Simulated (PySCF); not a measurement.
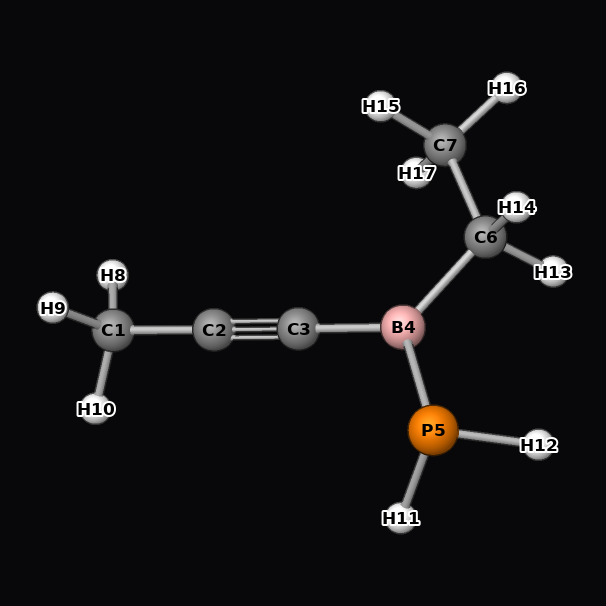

The questions are on ESP-fitted charges. The geometry was computed by an optimisation with GFN2-xTB. No frequency run is at hand to confirm it as a minimum. Properties computed with PBE0/pcSseg-1, gas phase (PySCF 2.14.0).

Question: Which atom carries the highest charge (most positive or least negative)?

Answer: B4 (0.30 e).

Question: And the lowest?

Answer: C1 (−0.56 e).

Give the ESP-fitted charges atom by atom.

```tsv
atom	value (e)
C1	−0.56
C2	0.25
C3	−0.43
B4	0.30
P5	−0.35
C6	0.12
C7	−0.29
H8	0.18
H9	0.20
H10	0.19
H11	0.12
H12	0.08
H13	−0.02
H14	0.02
H15	0.07
H16	0.06
H17	0.07
```

The geometry is semi-empirical. Around B, P such bond lengths and angles can be off by a tenth of an ångström or more and by several degrees, and values that hang on the shape move with them.

Run time: the PBE0/pcSseg-1 NMR shielding run behind this (17 atoms in its input) took 21 s (wall time) on one thread of AMD EPYC 9R14, with a peak memory of 0.8 GiB. The host was shared, so the time is rough.
